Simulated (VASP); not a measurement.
# 2H-WSe2 monolayer and its bilayer, part 3 of 8

What are the lattice, gap and band positions of 2H-WSe2 monolayer, and what does a second sheet change?

VASP 6.6.1, plane waves and PAW; the level of theory is named at each step.

So far, gap on the k-mesh (eV): step 2 (relaxing the monolayer) 1.64; step 5 (the slab in a field, field -0.1) 1.64.

## (7) With spin-orbit coupling

This step: PBE with D3(BJ), spin-orbit coupling, no spin polarisation; plane waves and PAW (W, Se) (VASP 6.6.1).

For heavy elements spin-orbit coupling shifts the highest filled levels.

Input file INCAR:

```
SYSTEM = WSe2
PREC = Normal
ENCUT = 350
EDIFF = 1E-06
NELM = 120
ISMEAR = 0
SIGMA = 0.03
LREAL = .FALSE.
ALGO = Fast
GGA = PE
IVDW = 12
LNONCOLLINEAR = .TRUE.
MAGMOM = 0 0 0 0 0 0 0 0 0
NBANDS = 30
GGA_COMPAT = .FALSE.
LASPH = .TRUE.
LSORBIT = .TRUE.
LMAXMIX = 4
LWAVE = .FALSE.
LCHARG = .FALSE.
KPAR = 4
IDIPOL = 3
LDIPOL = .TRUE.
DIPOL = 0.5 0.5 0.5
```

Input file POSCAR:

```
WSe2
1.0
    3.2786754165      0.0000000000      0.0000000000
   -1.6393377083      2.8394162015      0.0000000000
    0.0000000000      0.0000000000     22.0000000000
W Se
1 2
Direct
    0.3333333333      0.6666666667      0.5000000000
    0.6666666667      0.3333333333      0.4233974758
    0.6666666667      0.3333333333      0.5766025242
```

Input file KPOINTS:

```
Automatic mesh
0
Gamma
12 12 1
0 0 0
```

Input file KPOINTS_OPT:

```
Line mode
14
Line-mode
Reciprocal
  0.00000000   0.00000000   0.00000000 GAMMA
  0.50000000   0.00000000   0.00000000 M

  0.50000000   0.00000000   0.00000000 M
  0.33333333   0.33333333   0.00000000 K

  0.33333333   0.33333333   0.00000000 K
  0.00000000   0.00000000   0.00000000 GAMMA
```

Potentials, in the order of the species: W and Se (PBE family, release 64).

Command:

```sh
$ mpirun -np 4 vasp_ncl
```

Output:

```text
[... set-up lines as in an earlier step ...]
 entering main loop
       N       E                     dE             d eps       ncg     rms          rms(c)
DAV:   1     0.110569093983E+03    0.11057E+03   -0.49115E+03  1892   0.652E+02
DAV:   2    -0.830488080325E+01   -0.11887E+03   -0.11234E+03  2820   0.159E+02
DAV:   3    -0.225548823238E+02   -0.14250E+02   -0.14126E+02  2544   0.624E+01
DAV:   4    -0.228732282712E+02   -0.31835E+00   -0.31678E+00  2422   0.113E+01
DAV:   5    -0.228796795019E+02   -0.64512E-02   -0.64475E-02  2350   0.147E+00    0.226E+01
RMM:   6    -0.220755027533E+02    0.80418E+00   -0.18471E+00  2041   0.716E+00    0.842E+00
RMM:   7    -0.218941012298E+02    0.18140E+00   -0.55159E-01  2032   0.461E+00    0.600E+00
RMM:   8    -0.218660443614E+02    0.28057E-01   -0.24871E-01  2183   0.288E+00    0.692E-01
RMM:   9    -0.218683231726E+02   -0.22788E-02   -0.50227E-02  2364   0.149E+00    0.654E-01
RMM:  10    -0.218673097971E+02    0.10134E-02   -0.67689E-03  2336   0.459E-01    0.363E-01
RMM:  11    -0.218656223951E+02    0.16874E-02   -0.15431E-02  2077   0.725E-01    0.779E-01
RMM:  12    -0.218648328167E+02    0.78958E-03   -0.13818E-03  2132   0.370E-01    0.277E-01
RMM:  13    -0.218647053209E+02    0.12750E-03   -0.41601E-04  2293   0.102E-01    0.168E-01
RMM:  14    -0.218648138033E+02   -0.10848E-03   -0.56516E-04  2395   0.872E-02    0.943E-02
RMM:  15    -0.218648156300E+02   -0.18267E-05   -0.52863E-05  2320   0.401E-02    0.447E-02
RMM:  16    -0.218649357761E+02   -0.12015E-03   -0.60241E-05  2274   0.356E-02    0.200E-02
RMM:  17    -0.218650788881E+02   -0.14311E-03   -0.10468E-04  2462   0.422E-02    0.476E-02
RMM:  18    -0.218651123275E+02   -0.33439E-04   -0.76888E-06  2206   0.201E-02    0.297E-02
RMM:  19    -0.218651661116E+02   -0.53784E-04   -0.76583E-06  2373   0.133E-02    0.173E-02
RMM:  20    -0.218651926498E+02   -0.26538E-04   -0.58080E-06  2289   0.111E-02    0.425E-03
RMM:  21    -0.218652141441E+02   -0.21494E-04   -0.98636E-07  1939   0.506E-03    0.156E-03
RMM:  22    -0.218652213586E+02   -0.72145E-05   -0.40437E-07  1787   0.265E-03    0.360E-03
RMM:  23    -0.218652227833E+02   -0.14247E-05   -0.29832E-07  1525   0.320E-03    0.346E-04
RMM:  24    -0.218652235058E+02   -0.72255E-06   -0.66353E-08  1288   0.158E-03
   1 F= -.22882052E+02 E0= -.22882052E+02  d E =-.180742E-11  mag=     0.0000    -0.0000     0.0000
 Start KPOINTS_OPT (optional k-point list driver)
k-point batch [1-31\42]
       N       E                     dE             ncg
DAV:   1    -0.494730261415E+01   -0.12835E+05     1876
DAV:   2    -0.367202870337E+04   -0.36671E+04     2790
DAV:   3    -0.411529162365E+04   -0.44326E+03     2466
DAV:   4    -0.412552046589E+04   -0.10229E+02     2428
DAV:   5    -0.412572329531E+04   -0.20283E+00     2394
DAV:   6    -0.412572866467E+04   -0.53694E-02     2382
DAV:   7    -0.412572883034E+04   -0.16567E-03     2474
DAV:   8    -0.412572883601E+04   -0.56756E-05     2126
DAV:   9    -0.412572883625E+04   -0.23920E-06     1718
k-point batch [32-42\42]
       N       E                     dE             ncg
DAV:   1     0.110555281169E+05   -0.23153E+04      684
DAV:   2     0.991049073000E+04   -0.11450E+04      978
DAV:   3     0.974366478808E+04   -0.16683E+03      880
DAV:   4     0.973889385417E+04   -0.47709E+01      922
DAV:   5     0.973878812441E+04   -0.10573E+00      848
DAV:   6     0.973878490277E+04   -0.32216E-02      868
DAV:   7     0.973878477355E+04   -0.12922E-03      864
DAV:   8     0.973878476880E+04   -0.47456E-05      836
DAV:   9     0.973878476865E+04   -0.15264E-06      624
```

Elapsed: 96 s, on 4 MPI ranks of AMD EPYC 7R43, shared host; peak memory 1.9 GiB.

OUTCAR, selected parts (step 7):

```text
   k-points           NKPTS =     31   k-points in BZ     NKDIM =     31   number of bands    NBANDS=     30

   NELECT =      18.0000    total number of electrons

 dipolmoment           0.000000      0.000000     -0.000000 electrons x Angstroem

 E-fermi :  -1.7037

 k-point     1 :       0.0000    0.0000    0.0000
  band No.  band energies     occupation
    ...
     14      -3.4556      1.00000
     15      -3.0423      1.00000
     16      -3.0423      1.00000
     17      -2.4298      1.00000
     18      -2.4298      1.00000
     19       0.7774      0.00000
     20       0.7774      0.00000
     21       1.0284      0.00000
     22       1.0284      0.00000
     23       1.0738      0.00000
    ...

 Edisp (eV)   -1.01683

  Total      -0.00089    -0.00089    -0.07541     0.00000     0.00000    -0.00000
  in kB      -0.00699    -0.00699    -0.58990     0.00000     0.00000    -0.00000
  external pressure =       -0.20 kB  Pullay stress =        0.00 kB

 POSITION                                       TOTAL-FORCE (eV/Angst)
 -----------------------------------------------------------------------------------
     -0.00000      1.89294     11.00000         0.000000     -0.000000      0.000000
      1.63934      0.94647      9.31474         0.000000      0.000000      0.000765
      1.63934      0.94647     12.68526         0.000000      0.000000     -0.000765
 -----------------------------------------------------------------------------------
    total drift:                                0.000001     -0.000001     -0.000000

  FREE ENERGIE OF THE ION-ELECTRON SYSTEM (eV)
  ---------------------------------------------------
  free  energy   TOTEN  =       -22.8820524086 eV

  energy  without entropy=      -22.8820524086  energy(sigma->0) =      -22.88205241

 vacuum level on the upper side and lower side of the slab         2.852         2.852

 Spin-Orbit-Coupling matrix elements
 Ion:    1  E_soc:     -0.3282090
 Ion:    2  E_soc:     -0.0428074
 Ion:    3  E_soc:     -0.0428074

[... 6 parts as in an earlier step ...]

[... 9 further parts left out ...]
```

Numbers from this step:

| Quantity | Value |
| --- | --- |
| electronic cycles | 24 |
| free energy (TOTEN) | -22.88 eV |
| Fermi energy | -1.704 eV |
| least gap on mesh and path | 1.283 eV |
| least direct gap on mesh and path | 1.388 eV |
| dipole moment | 0, 0, 0 e·Å |

On-site spin-orbit energy by atom:

```
atom  on-site spin-orbit energy (eV)
  W1                          -0.328
 Se2                          -0.043
 Se3                          -0.043
```

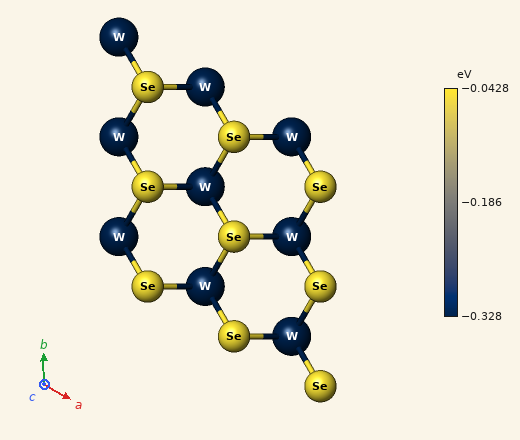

Atoms coloured by on-site spin-orbit energy. 3×3×1 cells are drawn.

The electronic bands at the labelled points (eV, zero at the valence-band top; v1 is the highest filled band, c1 the lowest empty one):

| point | v4 | v3 | v2 | v1 | c1 | c2 | c3 | c4 |
| --- | --- | --- | --- | --- | --- | --- | --- | --- |
| Γ | -1.21 | -1.21 | -0.60 | -0.60 | 2.61 | 2.61 | 2.86 | 2.86 |
| M | -1.33 | -1.33 | -0.99 | -0.99 | 2.13 | 2.13 | 2.61 | 2.61 |
| K | -2.69 | -2.61 | -0.45 | 0.00 | 1.39 | 1.43 | 2.53 | 2.53 |
| Γ | -1.21 | -1.21 | -0.60 | -0.60 | 2.61 | 2.61 | 2.86 | 2.86 |

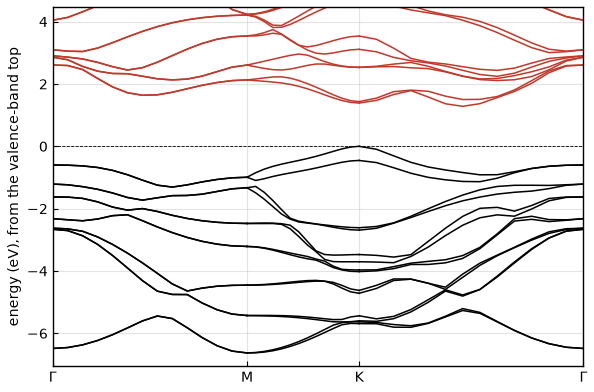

Electronic bands along the path; lines of filled and empty bands in two colours.

## (8) A rigid stacking

This step: PBE with D3(BJ), no spin polarisation; plane waves and PAW (W, Se) (VASP 6.6.1).

System of this step: bilayer of 2H-WSe2 monolayer. The cell holds 6 atoms: 2 W and 4 Se. Cell: a = 3.279 Å, b = 3.279 Å, c = 26.841 Å, α = 90.0°, β = 90.0°, γ = 120.0°. upper sheet same orientation, shifted by (0.00, 0.00). Vacuum lies along c.

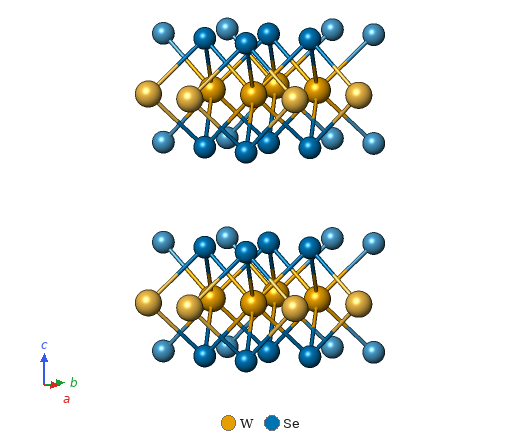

The cell of this step (tungsten orange, selenium blue). 2×2×1 cells are drawn. Some periodic images of atoms are drawn too.

Two rigid sheets are set at a typed distance in several high-symmetry stackings, to find where to start. The upper sheet is shifted or turned in the plane and never flipped over.

Input file INCAR:

```
SYSTEM = WSe2
PREC = Normal
ENCUT = 350
EDIFF = 1E-05
NELM = 120
ISMEAR = 0
SIGMA = 0.03
LREAL = .FALSE.
ALGO = Fast
GGA = PE
IVDW = 12
NBANDS = 24
LASPH = .TRUE.
LORBIT = 11
LWAVE = .FALSE.
LCHARG = .FALSE.
KPAR = 4
IDIPOL = 3
LDIPOL = .TRUE.
DIPOL = 0.5 0.5 0.5
```

Input file POSCAR:

```
WSe2
1.0
    3.2786754165      0.0000000000      0.0000000000
   -1.6393377083      2.8394162015      0.0000000000
    0.0000000000      0.0000000000     26.8410221296
W Se
2 4
Direct
    0.3333333300      0.6666666700      0.3794660100
    0.3333333300      0.6666666700      0.6205339900
    0.6666666700      0.3333333300      0.3166794500
    0.6666666700      0.3333333300      0.4422525700
    0.6666666700      0.3333333300      0.5577474300
    0.6666666700      0.3333333300      0.6833205500
```

KPOINTS is that of step 7.

Command:

```sh
$ mpirun -np 4 vasp_std
```

Output:

```text
[banner, memory and clock lines left out]
running    4 mpi-ranks, on    1 nodes
 distrk:  each k-point on    1 cores,    4 groups
 distr:  one band on    1 cores,    1 groups

 POSCAR found type information on POSCAR W Se
 POSCAR found :  2 types and       6 ions
 LDA part: xc-table for (Slater+PW92), standard interpolation
 POSCAR, INCAR and KPOINTS ok, starting setup
 FFT: planning ... GRIDC
 FFT: planning ... GRID_SOFT
 FFT: planning ... GRID
 WAVECAR not read
 entering main loop
       N       E                     dE             d eps       ncg     rms          rms(c)
DAV:   1     0.211066254330E+03    0.21107E+03   -0.11175E+04   912   0.873E+02
DAV:   2    -0.226725689562E+02   -0.23374E+03   -0.22721E+03  1376   0.205E+02
DAV:   3    -0.445626669551E+02   -0.21890E+02   -0.21725E+02  1184   0.708E+01
DAV:   4    -0.450747409122E+02   -0.51207E+00   -0.50980E+00  1304   0.124E+01
DAV:   5    -0.450881361862E+02   -0.13395E-01   -0.13389E-01  1168   0.177E+00    0.318E+01
RMM:   6    -0.433882637005E+02    0.16999E+01   -0.67307E+00  1009   0.105E+01    0.116E+01
RMM:   7    -0.430318460967E+02    0.35642E+00   -0.15189E+00   965   0.621E+00    0.701E+00
RMM:   8    -0.430331627485E+02   -0.13167E-02   -0.68194E-01  1046   0.390E+00    0.167E+00
RMM:   9    -0.430327285469E+02    0.43420E-03   -0.15308E-01  1125   0.219E+00    0.116E+00
RMM:  10    -0.430302263936E+02    0.25022E-02   -0.27057E-02  1150   0.710E-01    0.125E+00
RMM:  11    -0.430301945491E+02    0.31845E-04   -0.83463E-03  1204   0.371E-01    0.493E-01
RMM:  12    -0.430302948066E+02   -0.10026E-03   -0.18855E-03  1239   0.178E-01    0.224E-01
RMM:  13    -0.430302753543E+02    0.19452E-04   -0.60477E-04  1209   0.994E-02    0.127E-01
RMM:  14    -0.430304606511E+02   -0.18530E-03   -0.19900E-04  1214   0.579E-02    0.271E-02
RMM:  15    -0.430305242632E+02   -0.63612E-04   -0.39162E-05   885   0.268E-02    0.355E-02
RMM:  16    -0.430305978461E+02   -0.73583E-04   -0.14899E-05   763   0.163E-02    0.356E-02
RMM:  17    -0.430306309371E+02   -0.33091E-04   -0.74670E-06   722   0.111E-02    0.192E-02
RMM:  18    -0.430306463625E+02   -0.15425E-04   -0.50688E-06   661   0.897E-03    0.124E-02
RMM:  19    -0.430306586350E+02   -0.12272E-04   -0.41402E-06   635   0.736E-03    0.392E-03
RMM:  20    -0.430306606602E+02   -0.20252E-05   -0.89434E-07   395   0.469E-03
   1 F= -.45442648E+02 E0= -.45442648E+02  d E =-.197405E-18
```

Elapsed: 19 s, on 4 MPI ranks; peak memory 0.73 GiB.

OUTCAR, selected parts (step 8):

```text
   k-points           NKPTS =     19   k-points in BZ     NKDIM =     19   number of bands    NBANDS=     24

   ENCUT  =  350.0 eV  25.72 Ry    5.07 a.u.   5.00  5.00 40.94*2*pi/ulx,y,z

   NELECT =      36.0000    total number of electrons

 E-fermi :   0.2530

 k-point     1 :       0.0000    0.0000    0.0000
  band No.  band energies     occupation
    ...
     14      -1.3400      2.00000
     15      -1.2970      2.00000
     16      -1.2970      2.00000
     17      -0.8211      2.00000
     18       0.0780      2.00000
     19       2.7095      0.00000
     20       2.7121      0.00000
     21       2.9003      0.00000
     22       2.9310      0.00000
     23       2.9571      0.00000
    ...

 Edisp (eV)   -2.41199

  Total      -0.13006    -0.13006     2.09793     0.00000     0.00000    -0.00000
  in kB      -0.83392    -0.83392    13.45163     0.00000     0.00000    -0.00000
  external pressure =        3.93 kB  Pullay stress =        0.00 kB

 POSITION                                       TOTAL-FORCE (eV/Angst)
 -----------------------------------------------------------------------------------
     -0.00000      1.89294     10.18526        -0.000000      0.000000     -0.077075
     -0.00000      1.89294     16.65577        -0.000000      0.000000      0.077075
      1.63934      0.94647      8.50000         0.000000     -0.000000      0.008763
      1.63934      0.94647     11.87051         0.000000      0.000000     -0.588926
      1.63934      0.94647     14.97051        -0.000000     -0.000000      0.588926
      1.63934      0.94647     18.34102         0.000000      0.000000     -0.008763
 -----------------------------------------------------------------------------------
    total drift:                               -0.000021      0.000012      0.000000

  FREE ENERGIE OF THE ION-ELECTRON SYSTEM (eV)
  ---------------------------------------------------
  free  energy   TOTEN  =       -45.4426484902 eV

  energy  without entropy=      -45.4426484902  energy(sigma->0) =      -45.44264849

 vacuum level on the upper side and lower side of the slab         4.614         4.614

[... 3 parts as in an earlier step ...]

[... 13 further parts left out ...]
```

Numbers from this step:

```yaml
electronic_cycles: 20
electrons: 36
free_energy_toten: -45.44 eV
fermi_energy: 0.253 eV
gap_on_the_k_mesh: 1.138 eV
least_direct_gap_on_the_k_mesh: 1.624 eV
```

Force by atom:

| atom | x (eV/Å) | y (eV/Å) | z (eV/Å) | size |
| --- | --- | --- | --- | --- |
| W1 | 0.000 | 0.000 | -0.077 | 0.077 |
| W2 | 0.000 | 0.000 | 0.077 | 0.077 |
| Se3 | 0.000 | 0.000 | 0.009 | 0.009 |
| Se4 | 0.000 | 0.000 | -0.589 | 0.589 |
| Se5 | 0.000 | 0.000 | 0.589 | 0.589 |
| Se6 | 0.000 | 0.000 | -0.009 | 0.009 |

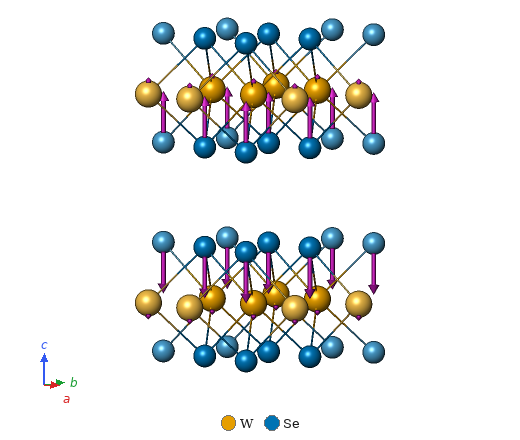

Force as arrows, the longest 0.589 eV/Å. 2×2×1 cells are drawn. Some periodic images of atoms are drawn too.

Energy at zero smearing: -45.44265 eV.

## (9) A rigid stacking

INCAR is that of step 8.

Input file POSCAR:

```
WSe2
1.0
    3.2786754165      0.0000000000      0.0000000000
   -1.6393377083      2.8394162015      0.0000000000
    0.0000000000      0.0000000000     26.8410221296
W Se
2 4
Direct
    0.3333333300      0.6666666700      0.3794660100
    0.6666666700      0.3333333300      0.6205339900
    0.6666666700      0.3333333300      0.3166794500
    0.6666666700      0.3333333300      0.4422525700
    0.0000000000      1.0000000000      0.5577474300
    0.0000000000      1.0000000000      0.6833205500
```

KPOINTS is that of step 8.

Command:

```sh
$ mpirun -np 4 vasp_std
```

Output:

```text
[... set-up lines as in an earlier step ...]
 entering main loop
       N       E                     dE             d eps       ncg     rms          rms(c)
DAV:   1     0.209823847969E+03    0.20982E+03   -0.11190E+04   920   0.873E+02
DAV:   2    -0.239011893010E+02   -0.23373E+03   -0.22869E+03  1424   0.203E+02
DAV:   3    -0.448239926938E+02   -0.20923E+02   -0.20802E+02  1192   0.700E+01
DAV:   4    -0.452941647689E+02   -0.47017E+00   -0.46815E+00  1264   0.119E+01
[...]
RMM:  17    -0.432654658963E+02   -0.32406E-04   -0.85867E-06   724   0.121E-02    0.210E-02
RMM:  18    -0.432654820697E+02   -0.16173E-04   -0.44198E-06   618   0.860E-03    0.874E-03
RMM:  19    -0.432654894514E+02   -0.73817E-05   -0.40740E-06   641   0.736E-03
   1 F= -.45678416E+02 E0= -.45678416E+02  d E =-.117671E-17
```

Wall time 19 s (4 MPI ranks); peak memory 0.72 GiB.

Parts of OUTCAR (step 9):

```text
 Edisp (eV)   -2.41293

  Total      -0.13541    -0.13541    -0.50338     0.00000     0.00000     0.00000
  in kB      -0.86825    -0.86825    -3.22759     0.00000     0.00000     0.00000
  external pressure =       -1.65 kB  Pullay stress =        0.00 kB

 POSITION                                       TOTAL-FORCE (eV/Angst)
 -----------------------------------------------------------------------------------
     -0.00000      1.89294     10.18526         0.000000     -0.000000      0.048998
      1.63934      0.94647     16.65577         0.000000      0.000000     -0.016131
      1.63934      0.94647      8.50000        -0.000000      0.000000      0.017244
      1.63934      0.94647     11.87051        -0.000000     -0.000000     -0.033278
      0.00000      0.00000     14.97051        -0.000000      0.000000      0.011239
      0.00000      0.00000     18.34102         0.000000      0.000000     -0.028072
 -----------------------------------------------------------------------------------
    total drift:                               -0.000009      0.000006     -0.000646

  FREE ENERGIE OF THE ION-ELECTRON SYSTEM (eV)
  ---------------------------------------------------
  free  energy   TOTEN  =       -45.6784158764 eV

  energy  without entropy=      -45.6784158764  energy(sigma->0) =      -45.67841588

[... 2 parts as in an earlier step ...]

[... 1 further part left out ...]
[key lines of the parts left out:]
E-fermi :   0.0986
```

Energy at zero smearing: -45.67842 eV.

## (10) A rigid stacking

INCAR is that of step 9.

POSCAR: that of step 9 with these lines changed.

```diff
@@ -12,3 +12,3 @@
     0.6666666700      0.3333333300      0.4422525700
-    0.0000000000      1.0000000000      0.5577474300
-    0.0000000000      1.0000000000      0.6833205500
+    0.3333333300      0.6666666700      0.5577474300
+    0.3333333300      0.6666666700      0.6833205500
```

KPOINTS is that of step 9.

Command:

```sh
$ mpirun -np 4 vasp_std
```

Output:

```text
[... set-up lines as in an earlier step ...]
 entering main loop
       N       E                     dE             d eps       ncg     rms          rms(c)
DAV:   1     0.208963500847E+03    0.20896E+03   -0.11202E+04   928   0.873E+02
DAV:   2    -0.233555129738E+02   -0.23232E+03   -0.22577E+03  1368   0.204E+02
DAV:   3    -0.448058097042E+02   -0.21450E+02   -0.21320E+02  1192   0.703E+01
DAV:   4    -0.453037162858E+02   -0.49791E+00   -0.49554E+00  1280   0.122E+01
[...]
RMM:  17    -0.432722239178E+02   -0.27291E-04   -0.92465E-06   732   0.132E-02    0.232E-02
RMM:  18    -0.432722463086E+02   -0.22391E-04   -0.47727E-06   648   0.923E-03    0.336E-03
RMM:  19    -0.432722455031E+02    0.80555E-06   -0.27672E-06   600   0.678E-03
   1 F= -.45684920E+02 E0= -.45684920E+02  d E =-.157792E-16
```

It took 19 s on 4 MPI ranks; peak memory 0.75 GiB.

OUTCAR, selected parts (step 10):

```text
 Edisp (eV)   -2.41267

  Total      -0.21827    -0.21827    -0.47535     0.00000     0.00000     0.00000
  in kB      -1.39954    -1.39954    -3.04785     0.00000     0.00000     0.00000
  external pressure =       -1.95 kB  Pullay stress =        0.00 kB

 POSITION                                       TOTAL-FORCE (eV/Angst)
 -----------------------------------------------------------------------------------
     -0.00000      1.89294     10.18526         0.000000      0.000000      0.016190
      1.63934      0.94647     16.65577         0.000000     -0.000000     -0.016190
      1.63934      0.94647      8.50000         0.000000     -0.000000      0.024343
      1.63934      0.94647     11.87051         0.000000     -0.000000     -0.004622
     -0.00000      1.89294     14.97051        -0.000000      0.000000      0.004622
     -0.00000      1.89294     18.34102        -0.000000      0.000000     -0.024343
 -----------------------------------------------------------------------------------
    total drift:                                0.000000     -0.000000      0.000000

  FREE ENERGIE OF THE ION-ELECTRON SYSTEM (eV)
  ---------------------------------------------------
  free  energy   TOTEN  =       -45.6849204803 eV

  energy  without entropy=      -45.6849204803  energy(sigma->0) =      -45.68492048

[... 2 parts as in an earlier step ...]

[... 1 further part left out ...]
[key lines of the parts left out:]
E-fermi :   0.0822
```

Energy at zero smearing: -45.68492 eV.

[end of part 3 of 8]

[Lines on the potential files, build, host, timing and source positions are cut from VASP's logs without a mark.]

[Logs are printed without paths, hosts, clocks, repeated set-up lines and the standing remarks that a program may print on its own settings, such as how far it seeks lower states.]

[Hosts, paths, dates, database ids (printed as entryN), source tags and the programs' standing remarks are cut or masked in the printed files.]

[Runs that stopped without an error message from VASP are left out.]

[In band tables of VASP the shares of atoms and orbitals are scaled to a sum of 1 inside the atoms' spheres.]
